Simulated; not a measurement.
# The gap of MoS2 (P6_3/mmc): a ladder of methods and an error budget, part 2 of 3

The study climbs from cheap functionals to G0W0 on MoS2 (P6_3/mmc) and then asks what each convergence step is worth.

Density functionals, hybrids, G0W0, plane waves, PAW. Known limits of the many-body steps: not at the basis limit; no spin-orbit coupling; coarse k mesh.

So far. Step 6 (HSE06): The gap stands +0.56 eV against PBE. Step 7 (PBE0): The gap stands +1.23 eV against PBE.

The database entry behind the starting cell differs from later determinations by our own check (about 0.3 % long), so it need not match the best structure at ambient conditions.

In doubt: masses and optical values from hybrid runs of this build are listed as unsure (step 13), which bears on the screening that GW takes from such a start.

## (8) DDH-PBE0

Here the share of exact exchange is set once to one over ε∞ of the semilocal ground state, the screening that GW applies at long range.

This step: DFT, dielectric-dependent PBE0 (fraction 1/eps_inf of PBE), plane waves, PAW.

File input.yaml:

```yaml
crystal:
  lattice:
    - [3.169, 0.0, 0.0]
    - [-1.5845, 2.7444345046, 0.0]
    - [0.0, 0.0, 12.324]
  atoms:
    - { symbol: Mo, position: [0.3333333333, 0.6666666667, 0.25] }
    - { symbol: Mo, position: [0.6666666667, 0.3333333333, 0.75] }
    - { symbol: S, position: [0.3333333333, 0.6666666667, 0.623] }
    - { symbol: S, position: [0.6666666667, 0.3333333333, 0.123] }
    - { symbol: S, position: [0.3333333333, 0.6666666667, 0.877] }
    - { symbol: S, position: [0.6666666667, 0.3333333333, 0.377] }
  host: atoms
kpoints:
  mp_grid: { grid: [6, 6, 2] }
  band_path:
    path:
      - [0.0, 0.0, 0.0]
      - [0.5, 0.0, 0.0]
      - [0.33333333, 0.33333333, 0.0]
      - [0.0, 0.0, 0.5]
      - [0.5, 0.0, 0.5]
      - [0.33333333, 0.33333333, 0.5]
      - [0.1666666667, 0.1666666667, 0.0]
    npoints: 1
hamiltonian:
  xc:
    exchange: pbe
    correlation: pbe
    exx: { coeff: inverse_dielectric }
scf:
  occupations: { method: fixed }
  n_extra_bands: 6
output:
  eigenvalues: true
```

The run is started by

```bash
$ dft run input.yaml --threads 3 --pin off --max-ram 64512MiB --backend cuda --events-out ev --progress --plain --runs-dir out --devices 1 --max-vram 24GiB  # rebuilt from the run's record
```

Numbers of over 12 decimals in the logs are rounded to 6 here.

Log:

```text
[...]
the fraction of exact exchange is that of a crystal of Mo2S4
GPUs: using 1 of 1 available (devices: 1).
[...]
a weight of exact exchange comes from the crystal, and the text's number only plans the run
Solving k-mesh 6×6×4 for the fraction of exact exchange
[...]
Fermi energy:    10.676508 eV
[...]
--- Band table (eV; the first three rows and the last of 14) ---
  k-point 0: bands = [... 22 lower, 8.4663, 9.4062, 9.4770, 10.6765, 13.2154, 13.2154, 13.2467, 13.2467, ... 2 higher]
  k-point 1: bands = [... 22 lower, 8.4417, 8.4417, 10.3920, 10.3920, 13.2211, 13.2211, 13.2211, 13.2211, ... 2 higher]
  k-point 2: bands = [... 22 lower, 8.5184, 9.4315, 9.4317, 9.8726, 12.5779, 12.9480, 12.9791, 13.1609, ... 2 higher]
  k-point 13: bands = [... 22 lower, 7.6488, 7.6488, 9.9680, 9.9680, 12.0804, 12.0804, 13.4368, 13.4368, ... 2 higher]
[key lines of the parts left out:]
Free energy (F): -13527.438398 eV
```

The job ended after 28 s (1 × NVIDIA H100 80GB HBM3 (shared by 3 runs) with 3 threads of AMD EPYC 7R13 (Zen 3), shared host; peak memory 1.8 GiB).

This step gave:

```
gap                     : 1.268 eV
valence top at          : Γ
conduction bottom at    : k = (0.167, 0.167, 0.000)
least direct gap        : 2.018 eV
exact-exchange fraction : 0.08073
```

The gap stands +0.38 eV against PBE; the share of exchange is 0.081, one over an ε∞ of 12.4.

## (9) Dielectric tensor

The response to a uniform field gives ε∞, a yardstick for the screening that GW builds on its mesh.

This step: dielectric response by perturbation theory, PBE, plane waves, PAW.

File input.yaml:

```yaml
crystal:
  lattice:
    - [3.169, 0.0, 0.0]
    - [-1.5845, 2.7444345046, 0.0]
    - [0.0, 0.0, 12.324]
  atoms:
    - { symbol: Mo, position: [0.3333333333, 0.6666666667, 0.25] }
    - { symbol: Mo, position: [0.6666666667, 0.3333333333, 0.75] }
    - { symbol: S, position: [0.3333333333, 0.6666666667, 0.623] }
    - { symbol: S, position: [0.6666666667, 0.3333333333, 0.123] }
    - { symbol: S, position: [0.3333333333, 0.6666666667, 0.877] }
    - { symbol: S, position: [0.6666666667, 0.3333333333, 0.377] }
kpoints:
  mp_grid: { grid: [9, 9, 2] }
hamiltonian:
  xc: pbe
scf:
  occupations: { method: fixed }
dielectric: {}
```

Log:

```text
GPUs: using 1 of 1 available (devices: 1).
[...]
GPU FFT provider: cuFFT
GPU libraries: cuBLAS 13.8.2, cuFFT 12.4.0, cuSOLVER 12.3.4
Crystal: 6 atoms, lattice volume = 107.183 Å³
Basis set: ecut = 420 eV, 2081 PW (Γ), exchange–correlation on 48×48×180 points (8 copies of the dense FFT grid, shifted against one another)
Bands: 32, of which v1, the nominal top of the filled ones, is band 26 counted from 1 (25 counted from 0)
Symmetry: 24 space group operations
k-points: 50 of 162 (irreducible under 2 space group operations, time reversal used)
[...]
GPU buffer pool allocated for 51840 grid points (all kernels)
[...]
SCF iter   1: F=—  HF=-13525.526945 eV  |F-HF|=—  |Δ(HF+E_count)|=         —  Δρ=5.47e-3  dr2=7.50e-3  ethr=1.77e-3  ⟨swp⟩=5.0  Hψ=5938  notcnv=0  defer=160
[...]
SCF iter   9: F=-13525.540921 eV  HF=-13525.540921 eV  |F-HF|=0.00e0  |Δ(HF+E_count)|=  2.71e-10  Δρ=1.07e-7  dr2=3.72e-11  ethr=1.00e-12  ⟨swp⟩=6.8  Hψ=5805  notcnv=0
SCF 1 converged in 9 iterations: F = -13525.540921 eV  dr2 = 3.72e-11
[...]
the response reads at least the filled bands of the reference SCF and the lowest empty band at each k-point, and that SCF's band table does not vouch for those bands. The notice of the band table in this run's record says why
[...]
SCF converged after 9 iterations
Free energy (F): -13525.540921 eV
[...]
Internal energy: -13525.540921 eV  (E = F + TS)
E sigma→0 (E₀):  -13525.540921 eV
Fermi energy:    10.897351 eV
[...]
--- Band table (eV; the first three rows and the last of 50) ---
  k-point 0: bands = [... 22 lower, 8.7672, 9.7122, 9.7501, 10.8974, 12.9945, 12.9945, 13.0225, 13.0225, ... 2 higher]
  k-point 1: bands = [... 22 lower, 8.7439, 8.7439, 10.6308, 10.6308, 12.9999, 12.9999, 12.9999, 12.9999, ... 2 higher]
  k-point 2: bands = [... 22 lower, 8.8726, 9.7579, 9.8658, 10.5367, 12.7826, 12.8118, 12.9159, 12.9458, ... 2 higher]
  k-point 49: bands = [... 22 lower, 8.7772, 8.7772, 9.5417, 9.5417, 12.2975, 12.2975, 12.8705, 12.8705, ... 2 higher]
--- Dielectric response (ions clamped): 3 representative field directions + reference, inside a basis on a mesh of 200 k-points (Σ response iterations 15) ---
  ε∞ (high-frequency dielectric tensor):
       15.335661    -0.000000    -0.000000
       -0.000000    15.335661     0.000000
       -0.000000     0.000000     6.454955
  Born effective charges Z* (e; rows j = field, columns β = displacement):
    site 0:
        -1.00203   -0.00000    0.00000
        -0.00000   -1.00203   -0.00000
        -0.00000   -0.00000   -0.64206
    site 1:
        -1.00203   -0.00000    0.00000
        -0.00000   -1.00203   -0.00000
[...]
site 2:
[...]
site 3:
[...]
site 4:
[...]
0.00000   -0.00000    0.32103
    site 5:
         0.50102    0.00000   -0.00000
         0.00000    0.50102    0.00000
         0.00000    0.00000    0.32103
  Z* charge neutrality: 1.967e-2 e pre-enforcement
  solved inside a basis spanned on kpoints, on 10×10×2 k-points, its susceptibility summed on 14×14×4: ε∞ is read to err by 8.6e-2, Z* by 2.1e-2 e (field_mesh: kpoints solves on kpoints); Z* is corrected for what the basis lacks
```

The job ended after 29 s (1 × NVIDIA H100 80GB HBM3 (shared by 3 runs) with 3 threads; peak memory 1.7 GiB; 44 s of CPU time).

Numbers from this step:

```yaml
stated_error_of_eps_infinity: 0.086
```

One over ε∞ averages 0.10, well under the quarter of exact exchange in PBE0, which by this rule of thumb may open the gap too far.

High-frequency dielectric tensor:

```
15.34  0.00  0.00
 0.00 15.34  0.00
 0.00  0.00  6.45
```

## (10) G0W0, 6×6×2 mesh, 139 empty bands, screening to 69 eV

Now the one-shot GW correction: screening in the RPA, then the self-energy of the levels asked for.

This step: G0W0 on PBE, plane waves, PAW.

Changes to input.yaml since step 9:

```diff
@@ -13,3 +13,3 @@
 kpoints:
-  mp_grid: { grid: [9, 9, 2] }
+  mp_grid: { grid: [6, 6, 2] }
 hamiltonian:
@@ -18,2 +18,7 @@
   occupations: { method: fixed }
-dielectric: {}
+gw:
+  n_empty_bands: 139
+  ecut_chi: 69
+  qp_bands: [v2, c2]
+  qp_kpoints: band_edges
+  screening: { model: contour_deformation }
```

Log:

```text
GPUs: using 1 of 1 available (devices: 1).
[...]
GPU FFT provider: cuFFT
GPU libraries: cuBLAS 13.8.2, cuFFT 12.4.0, cuSOLVER 12.3.4
Crystal: 6 atoms, lattice volume = 107.183 Å³
Basis set: ecut = 420 eV, 2081 PW (Γ)
Bands: 32, of which v1, the nominal top of the filled ones, is band 26 counted from 1 (25 counted from 0)
Symmetry: 24 space group operations
[...]
k-points: 14 of 72
[...]
1    28     12.9998   -13.7331    -3.9794   -18.4521  0.7439    13.7517    13.7393  root
[...]
13    25     10.2018   -19.2682     0.8065   -18.8105  0.7432    10.5492    10.5505  root
    13    26     10.2018   -19.2682     0.8065   -18.8105  0.7432    10.5492    10.5505  root
    13    27     11.9456   -16.1207    -3.6200   -20.5422  0.7394    12.7591    12.7470  root
    13    28     11.9456   -16.1207    -3.6200   -20.5422  0.7394    12.7591    12.7470  root
[key lines of the parts left out:]
SCF converged after 7 iterations
Free energy (F): -13525.540647 eV
Fermi energy:    10.896774 eV
```

Wall time 21 s (1 × NVIDIA H100 80GB HBM3 (shared by 3 runs) with 3 threads); peak memory 1.2 GiB; 29 s of CPU time.

This step gave:

```
bands summed                                 : 165
RPA ε∞ on this mesh (eigenvalues)            : 6.263, 15.53, 15.53
plane waves in the screening matrix          : 149
G0W0 gap on the mesh                         : 1.166 eV
k of the valence top                         : 0, 0, 0
k of the conduction bottom                   : 0.1667, 0.1667, 0
starting gap on the mesh                     : 0.8857 eV
least direct G0W0 gap on the computed points : 2.084 eV
```

The gap on the mesh goes from 0.89 eV to 1.17 eV, a correction of +0.28 eV. Between the two edge states, bare exchange in place of the xc potential would open the gap by 4.75 eV, and correlation takes back 4.47 eV.

## (11) G0W0, 6×6×2 mesh, 394 empty bands, screening to 138 eV

Another rung: the empty bands reach about as high as the screening cutoff, so the two stay in balance.

Changes to input.yaml since step 10:

```diff
@@ -19,4 +19,4 @@
 gw:
-  n_empty_bands: 139
-  ecut_chi: 69
+  n_empty_bands: 394
+  ecut_chi: 138
   qp_bands: [v2, c2]
```

Log:

```text
GPUs: using 1 of 1 available (devices: 1).
[...]
GPU FFT provider: cuFFT
GPU libraries: cuBLAS 13.8.2, cuFFT 12.4.0, cuSOLVER 12.3.4
Crystal: 6 atoms, lattice volume = 107.183 Å³
Basis set: ecut = 420 eV, 2081 PW (Γ)
Bands: 32, of which v1, the nominal top of the filled ones, is band 26 counted from 1 (25 counted from 0)
Symmetry: 24 space group operations
[...]
k-points: 14 of 72
[...]
1    28     12.9998   -13.7331    -4.3494   -18.4521  0.7386    13.3722    13.3694  root
[...]
13    25     10.2018   -19.2682     0.4504   -18.8105  0.7376    10.1944    10.1944  root
    13    26     10.2018   -19.2682     0.4504   -18.8105  0.7376    10.1944    10.1944  root
    13    27     11.9456   -16.1207    -3.9845   -20.5422  0.7317    12.3858    12.3826  root
    13    28     11.9456   -16.1207    -3.9845   -20.5422  0.7317    12.3858    12.3826  root
[key lines of the parts left out:]
SCF converged after 7 iterations
Free energy (F): -13525.540647 eV
Fermi energy:    10.896774 eV
```

Run time: 16 s. Hardware: 1 × NVIDIA H100 80GB HBM3 (shared by 3 runs) with 3 threads; peak memory 1.7 GiB; 26 s of CPU time.

Numbers from this step:

| Quantity | Value |
| --- | --- |
| bands summed | 420 |
| RPA ε∞ on this mesh (eigenvalues) | 6.235, 15.08, 15.08 |
| plane waves in the screening matrix | 341 |
| G0W0 gap on the mesh | 1.235 eV |
| k of the valence top | 0, 0, 0 |
| k of the conduction bottom | 0.1667, 0.1667, 0 |
| starting gap on the mesh | 0.8857 eV |
| least direct G0W0 gap on the computed points | 2.086 eV |

Against the run with 6×6×2 mesh, 139 empty bands, screening to 69 eV, the gap moves by +0.07 eV.

## (12) G0W0, 6×6×2 mesh, 848 empty bands, screening to 230 eV

Changes to input.yaml since step 11:

```diff
@@ -19,4 +19,4 @@
 gw:
-  n_empty_bands: 394
-  ecut_chi: 138
+  n_empty_bands: 848
+  ecut_chi: 230.0
   qp_bands: [v2, c2]
```

Log:

```text
GPUs: using 1 of 1 available (devices: 1).
[...]
GPU FFT provider: cuFFT
GPU libraries: cuBLAS 13.8.2, cuFFT 12.4.0, cuSOLVER 12.3.4
Crystal: 6 atoms, lattice volume = 107.183 Å³
Basis set: ecut = 420 eV, 2081 PW (Γ)
Bands: 32, of which v1, the nominal top of the filled ones, is band 26 counted from 1 (25 counted from 0)
Symmetry: 24 space group operations
[...]
k-points: 14 of 72
[...]
GPU buffer pool allocated for 51840 grid points (all kernels)
[...]
SCF iter   1: F=—  HF=-13525.526697 eV  |F-HF|=—  |Δ(HF+E_count)|=         —  Δρ=5.46e-3  dr2=7.41e-3  ethr=1.77e-3  ⟨swp⟩=5.0  Hψ=1664  notcnv=0  defer=42
[...]
SCF iter   7: F=-13525.540647 eV  HF=-13525.540647 eV  |F-HF|=7.09e-10  |Δ(HF+E_count)|=   5.96e-8  Δρ=2.23e-6  dr2=6.40e-9  ethr=1.92e-10  ⟨swp⟩=4.9  Hψ=1310  notcnv=0
SCF 1 converged in 7 iterations: F = -13525.540647 eV  dr2 = 6.40e-9
[...]
G₀W₀ screening: q 1/14
[... further progress lines ...]
SCF converged after 7 iterations
Free energy (F): -13525.540647 eV
[...]
Internal energy: -13525.540647 eV  (E = F + TS)
E sigma→0 (E₀):  -13525.540647 eV
Fermi energy:    10.896774 eV
[...]
--- Band table (eV; the first three rows and the last of 14) ---
  k-point 0: bands = [... 22 lower, 8.7669, 9.7117, 9.7496, 10.8968, 12.9944, 12.9944, 13.0224, 13.0224, ... 2 higher]
  k-point 1: bands = [... 22 lower, 8.7436, 8.7436, 10.6302, 10.6302, 12.9998, 12.9998, 12.9998, 12.9998, ... 2 higher]
  k-point 2: bands = [... 22 lower, 8.8399, 9.7099, 9.7325, 10.1259, 12.3854, 12.7493, 12.7590, 12.9531, ... 2 higher]
  k-point 13: bands = [... 22 lower, 8.0256, 8.0256, 10.2018, 10.2018, 11.9456, 11.9456, 13.1987, 13.1987, ... 2 higher]
[...]
0    25      9.7496   -18.6978     0.8815   -17.5874  0.7268     9.5197     9.5207  root
     0    26     10.8968   -19.7402     0.3306   -19.1818  0.7341    10.6684    10.6690  root
     0    27     12.9944   -13.7864    -4.5159   -18.5169  0.7381    13.2098    13.2090  root
     0    28     12.9944   -13.7864    -4.5159   -18.5169  0.7381    13.2098    13.2090  root
     1    25     10.6302   -19.4298     0.6003   -18.5535  0.7360    10.3533    10.3542  root
     1    26     10.6302   -19.4298     0.6003   -18.5535  0.7360    10.3533    10.3542  root
     1    27     12.9998   -13.7331    -4.5113   -18.4521  0.7379    13.2083    13.2075  root
     1    28     12.9998   -13.7331    -4.5113   -18.4521  0.7379    13.2083    13.2075  root
     2    25      9.7325   -18.5719     1.7758   -16.2166  0.7445     9.1470     9.1530  root
     2    26     10.1259   -19.4072     0.7340   -18.4311  0.7329     9.8829     9.8838  root
     2    27     12.3854   -13.5782    -4.2784   -17.9885  0.7369    12.5176    12.5173  root
     2    28     12.7493   -14.1025    -4.3164   -18.5698  0.7280    12.9007    12.9003  root
     3    25     10.0751   -19.3895     0.8679   -18.2493  0.7334     9.8017     9.8028  root
     3    26     10.0751   -19.3895     0.8679   -18.2493  0.7334     9.8017     9.8028  root
     3    27     12.5885   -13.8642    -4.4250   -18.4617  0.7357    12.7615    12.7609  root
     3    28     12.5885   -13.8642    -4.4250   -18.4617  0.7357    12.7615    12.7609  root
     4    25      9.0998   -18.5546     1.2101   -17.0856  0.7251     8.8392     8.8409  root
     4    26      9.3558   -19.0398     1.1272   -17.6677  0.7277     9.1097     9.1109  root
     4    27     12.2870   -14.2464    -4.4905   -18.9550  0.7314    12.5060    12.5051  root
     4    28     12.3861   -15.3312    -4.5303   -20.1338  0.7262    12.6599    12.6585  root
     6    25      9.4972   -17.6852     1.2082   -16.0756  0.7432     9.0926     9.0958  root
     6    26      9.6219   -18.3905     1.0808   -16.9859  0.7382     9.2963     9.2981  root
     6    27     12.4958   -16.6414    -4.9040   -21.9163  0.7166    12.8697    12.8668  root
     6    28     12.5414   -16.6096    -4.9322   -21.9082  0.7158    12.9108    12.9077  root
[...]
12    25     10.1301   -19.1153     0.3359   -18.6104  0.7356     9.9608     9.9611  root
    12    26     10.2918   -19.5175     0.2591   -19.1026  0.7353    10.1358    10.1360  root
    12    27     11.9443   -16.1257    -4.1501   -20.5483  0.7282    12.2179    12.2167  root
    12    28     11.9443   -16.1257    -4.1501   -20.5483  0.7282    12.2179    12.2167  root
    13    25     10.2018   -19.2682     0.2951   -18.8105  0.7356    10.0388    10.0391  root
    13    26     10.2018   -19.2682     0.2951   -18.8105  0.7356    10.0388    10.0391  root
    13    27     11.9456   -16.1207    -4.1497   -20.5422  0.7283    12.2186    12.2174  root
    13    28     11.9456   -16.1207    -4.1497   -20.5422  0.7283    12.2186    12.2174  root
```

It took 39 s on 1 × NVIDIA H100 80GB HBM3 (shared by 3 runs) with 3 threads; peak memory 3.2 GiB.

Numbers from this step:

```yaml
bands_summed: 874
rpa_eps_infinity_on_this_mesh_eigenvalues: 6.224, 14.93, 14.93
plane_waves_in_the_screening_matrix: 835
q_points_in_the_mesh: 72
g0w0_gap_on_the_mesh: 1.264 eV
k_of_the_valence_top: 0, 0, 0
k_of_the_conduction_bottom: 0.1667, 0.1667, 0
starting_gap_on_the_mesh: 0.8857 eV
z_at_the_valence_top: 0.7341
z_at_the_conduction_bottom: 0.7452
least_direct_g0w0_gap_on_the_computed_points: 2.081 eV
```

Against the run with 6×6×2 mesh, 394 empty bands, screening to 138 eV, the gap moves by +0.03 eV.

Limits: finite bands, cutoff and mesh; no spin-orbit coupling; coarse k mesh. v1 is the top filled band, c1 the lowest empty one. Levels before and after the correction, in eV, zero at the valence-band top of each column:

```tsv
	conduction bottom	valence top
Kohn-Sham	0.89	0.00
G0W0	1.26	0.00
```

```tsv
	level	occupation	energy (eV)
Kohn-Sham	Γ v2	2	-1.147
Kohn-Sham	Γ v1	2	0.000
Kohn-Sham	Γ c1-c2	0	2.098
Kohn-Sham	(0.167 0.167 0) v2	2	-1.484
Kohn-Sham	(0.167 0.167 0) v1	2	-1.456
Kohn-Sham	(0.167 0.167 0) c1	0	0.886
Kohn-Sham	(0.167 0.167 0) c2	0	1.625
G0W0	Γ v2	2	-1.148
G0W0	Γ v1	2	0.000
G0W0	Γ c1-c2	0	2.540
G0W0	(0.167 0.167 0) v2	2	-1.476
G0W0	(0.167 0.167 0) v1	2	-1.424
G0W0	(0.167 0.167 0) c1	0	1.264
G0W0	(0.167 0.167 0) c2	0	2.079
```

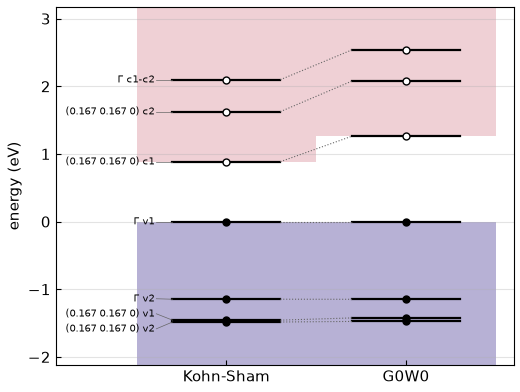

Levels before and after the correction. Shaded: valence and conduction bands. Filled marks are occupied levels, open marks empty ones.

The parts of the quasiparticle energy at the two band edges (eV; QP = start + Σx + Σc − Vxc):

```tsv
run	edge	start	Σx	Σc	Vxc	Z	QP
165 bands	valence top	10.90	-19.74	0.90	-19.18	0.74	11.23
165 bands	conduction bottom	11.78	-13.37	-3.57	-17.56	0.75	12.40
420 bands	valence top	10.90	-19.74	0.50	-19.18	0.74	10.84
420 bands	conduction bottom	11.78	-13.37	-3.89	-17.56	0.75	12.08
874 bands	valence top	10.90	-19.74	0.33	-19.18	0.73	10.67
874 bands	conduction bottom	11.78	-13.37	-4.04	-17.56	0.75	11.93
```

## (13) G0W0@HSE06, 6×6×2 mesh, 848 empty bands, screening to 230 eV

The same correction from a different start measures what one shot leaves open.

This step: G0W0 on HSE06, plane waves, PAW.

Changes to input.yaml since step 12:

```diff
@@ -15,3 +15,3 @@
 hamiltonian:
-  xc: pbe
+  xc: hse06
 scf:
```

Log:

```text
GPUs: using 1 of 1 available (devices: 1).
[...]
GPU FFT provider: cuFFT
GPU libraries: cuBLAS 13.8.2, cuFFT 12.4.0, cuSOLVER 12.3.4
Crystal: 6 atoms, lattice volume = 107.183 Å³
Basis set: ecut = 420 eV, 2081 PW (Γ)
Bands: 32, of which v1, the nominal top of the filled ones, is band 26 counted from 1 (25 counted from 0)
Symmetry: 24 space group operations
[...]
k-points: 14 of 72
[...]
1    27     13.3482   -13.5449    -4.4318   -17.9261  0.7649    13.2976    13.2976  root
     1    28     13.3482   -13.5449    -4.4318   -17.9261  0.7649    13.2976    13.2976  root
[...]
13    25      9.8266   -19.1029     0.2344   -18.8397  0.7636     9.7979     9.7979  root
    13    26      9.8266   -19.1029     0.2344   -18.8397  0.7636     9.7979     9.7979  root
    13    27     12.0384   -15.9811    -3.9751   -20.0458  0.7569    12.1281    12.1280  root
    13    28     12.0384   -15.9811    -3.9751   -20.0458  0.7569    12.1281    12.1280  root
[key lines of the parts left out:]
Free energy (F): -13531.565462 eV
Fermi energy:    10.522562 eV
```

Elapsed: 2.2 min, on 1 × NVIDIA H100 80GB HBM3 (shared by 3 runs) with 3 threads; peak memory 3.4 GiB; 3 min of CPU time.

This step gave:

```
bands summed                                 : 874
RPA ε∞ on this mesh (eigenvalues)            : 5.125, 11.83, 11.83
plane waves in the screening matrix          : 835
G0W0 gap on the mesh                         : 1.480 eV
k of the valence top                         : 0, 0, 0
k of the conduction bottom                   : 0.1667, 0.1667, 0
starting gap on the mesh                     : 1.444 eV
least direct G0W0 gap on the computed points : 2.233 eV
```

Against the run with 6×6×2 mesh, 848 empty bands, screening to 230 eV on PBE, the gap moves by +0.22 eV, while the start moved by +0.56 eV.

(Continued in part 3 of 3.)

[Paths, hosts, dates, memory and timing lines, banners, echoed tables and standing remarks are left out of the program output.]

[Logs are printed without paths, hosts, clocks, repeated set-up lines and the standing remarks that a program may print on its own settings, such as how far it seeks lower states.]

[Runs of the session that timed out or met a known fault of the program may be left out.]

[Cells called generated may have been cut or substituted from an entry of the Crystallography Open Database or the Materials Project.]

[Hosts, paths, dates, database ids (printed as entryN), source tags and the programs' standing remarks are cut or masked in the printed files.]
